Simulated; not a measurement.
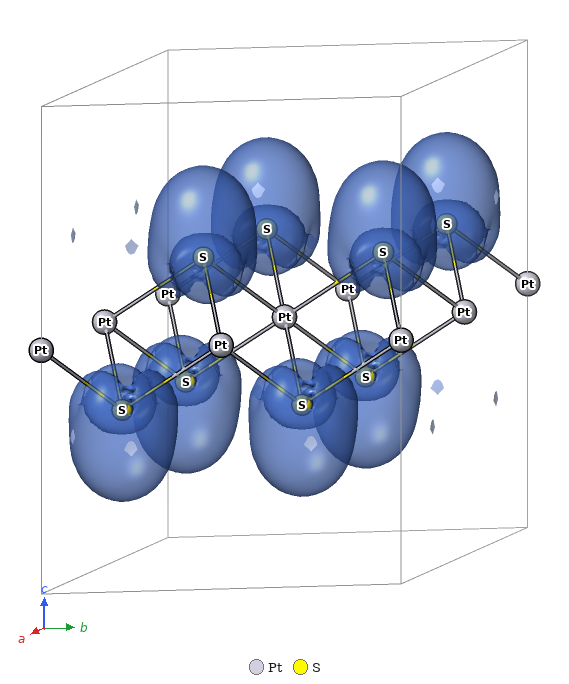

Figure. PtS$_{2}$ (slab). Isosurface of the electron localisation function at 0.75 (blue), seen slightly off an axis. Core shells and regions of very low density are left out. Sticks mark near contacts.

Not relaxed (largest force 1.0 eV/Å).

The calculation used an electronic-structure code, DFT PBE+D3(BJ), scalar-relativistic, plane waves, PAW.

Core electrons are frozen (PAW), and the valence fields are smoothed inside the atomic spheres.

> Where are the electrons localised?

At this value the surface marks out two regions wrapped around S (the valence shell of each), counted in one cell of 3 atoms. Counts are for one cell; the picture repeats the cell along the surface. Along the contacts the grid gives the following. Pt–S (2.32 Å): the ELF peaks at about 0.85 in the valence shell of S, 0.8 Å from its nucleus, and is about 0.45 at the midpoint.

> Metal or insulator at this level of theory?

It is gapped, with a Kohn–Sham gap of 1.7 eV on the k-point mesh (the band edges may lie off the mesh, which would make the gap smaller).

The PBE+D3(BJ) single point behind this (3 atoms in its input) needed 3.8 s of wall time on one thread of Intel Xeon 6975P-C (Granite Rapids), with a peak memory of 0.5 GiB. The host was shared, and the program was a development build.
